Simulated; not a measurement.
## Electronic structure of CH$_{4}$MoO$_{3}$S in real space

```yaml
atoms:
  - { symbol: C, position_ang: [-0.5876, 0.0487, 1.7544] }
  - { symbol: O, position_ang: [-0.0589, -0.5690, 0.6044] }
  - { symbol: Mo, position_ang: [0.6886, -0.0555, -0.9932] }
  - { symbol: O, position_ang: [1.9861, -1.0556, -1.3271] }
  - { symbol: O, position_ang: [-0.5822, -0.1496, -2.3623] }
  - { symbol: S, position_ang: [1.3546, 1.9420, -0.7859] }
  - { symbol: H, position_ang: [-0.2931, -0.5341, 2.6300] }
  - { symbol: H, position_ang: [-1.6783, 0.0698, 1.6866] }
  - { symbol: H, position_ang: [-0.2107, 1.0709, 1.8469] }
  - { symbol: H, position_ang: [-0.5354, -0.8187, -3.0509] }
```

Geometry: PBE0-D4/def2-TZVP; core potentials replace the inner electrons of Mo.

Computed with RKS PBE0-D4/def2-TZVPP.

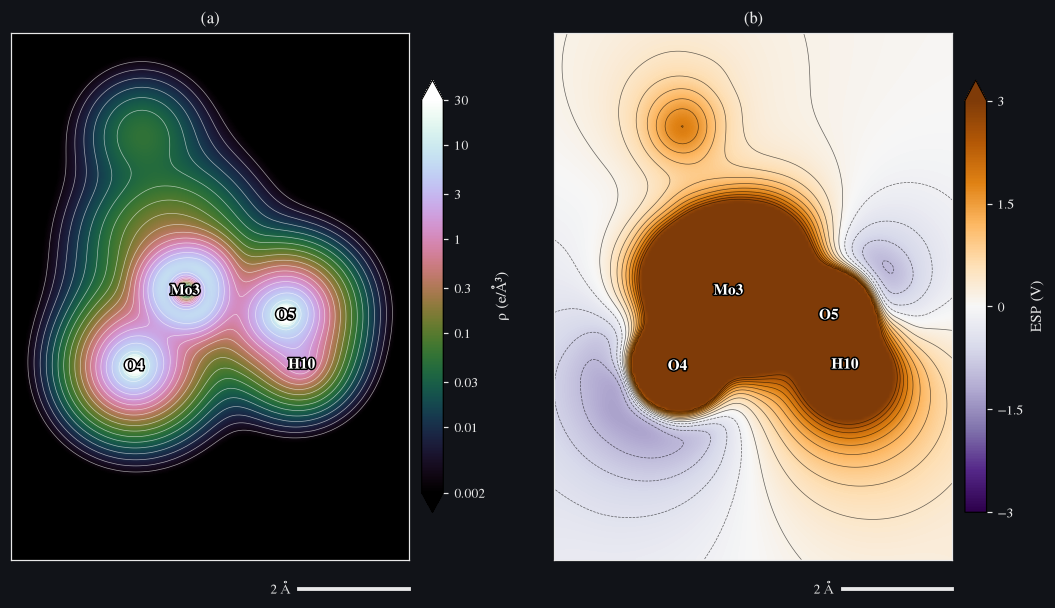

Figure 1. (a) electron density; (b) electrostatic potential on the plane of atoms O4, Mo3 and O5.

Describe what can be read from this map.

Answer. Atoms in the plane: Mo, O and H. Mo–O (1.67 Å): ρ at the midpoint is about 2 e/Å³. O–H (0.96 Å): the density is about 3.8 e/Å³ at the midpoint. In this plane, outside the dense part of the molecule, the potential is most negative (−1.3 V) near O4.

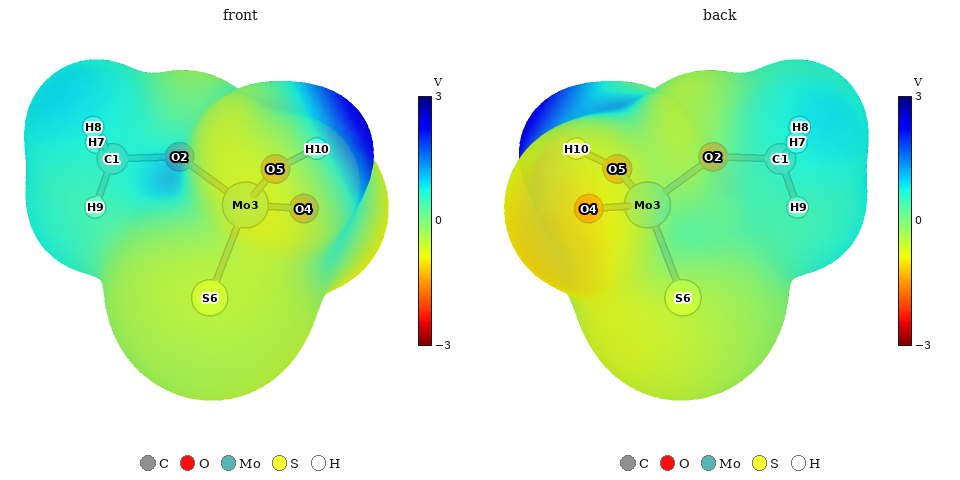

Figure 2. The molecular electrostatic potential painted on the density surface at 0.001 e/bohr³, seen from the front and from behind; the colour scale runs from red (negative) to blue (positive).

Describe the electrostatic potential map.

Answer. The most negative region (about −1.1 V) lies over O4, the most positive (about +2.4 V) over H10. O4 is a likely acceptor of a hydrogen bond.

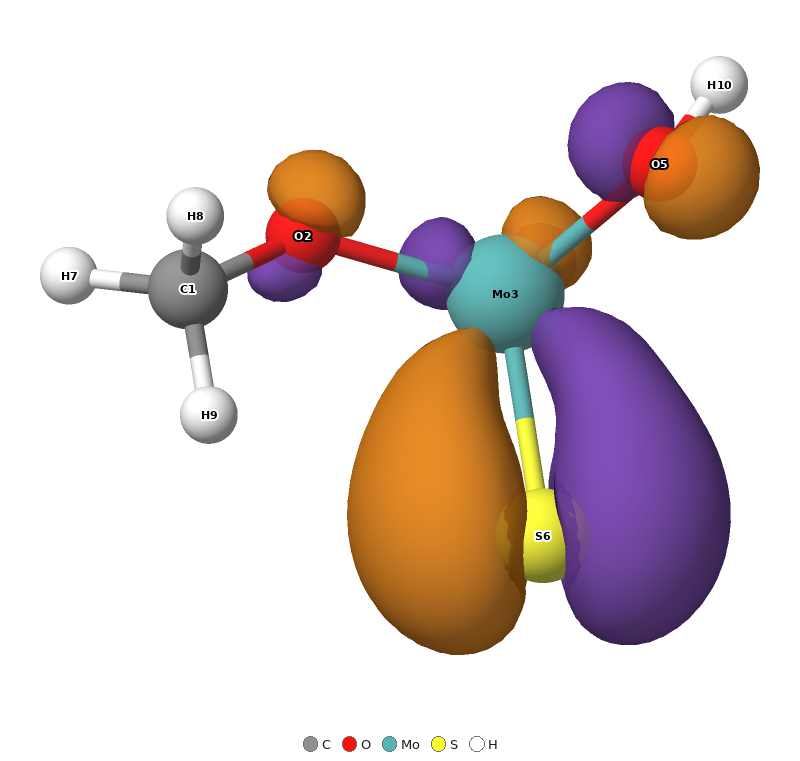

Figure 3. The HOMO−1 at ±0.15 Å⁻³ᐟ² (orange and purple are the two phases), seen at a tilt.

Where does this orbital lie, and at what energy?

Answer. Its weight (Hirshfeld) is mainly on S6 (about 65 %), Mo3 (about 20 %) and O5 (about 10 %). Its energy is −8.08 eV.

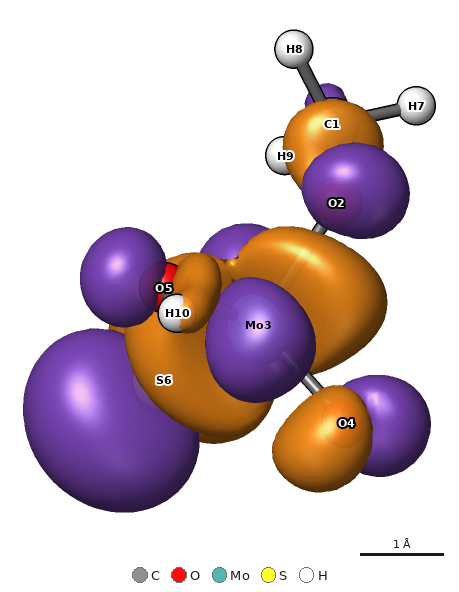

Figure 4. The LUMO at ±0.08 Å⁻³ᐟ² (orange and purple are the two phases), seen at an oblique angle.

What is the character of this orbital?

Answer. It lies mainly on Mo3 (about 50 %), S6 (about 30 %) and O4 (about 10 %). Its energy is −2.62 eV.

Cost: the PBE0-D4/def2-TZVPP single point behind this (10 atoms in its input) took 4.8 s (wall time) on 4 threads of Arm Neoverse V2. Launch command: `dft run in.yaml --threads 4 --pin off --events-out ev --progress --plain --max-ram 11315MiB`. The host was shared with other jobs. The program was a development build.
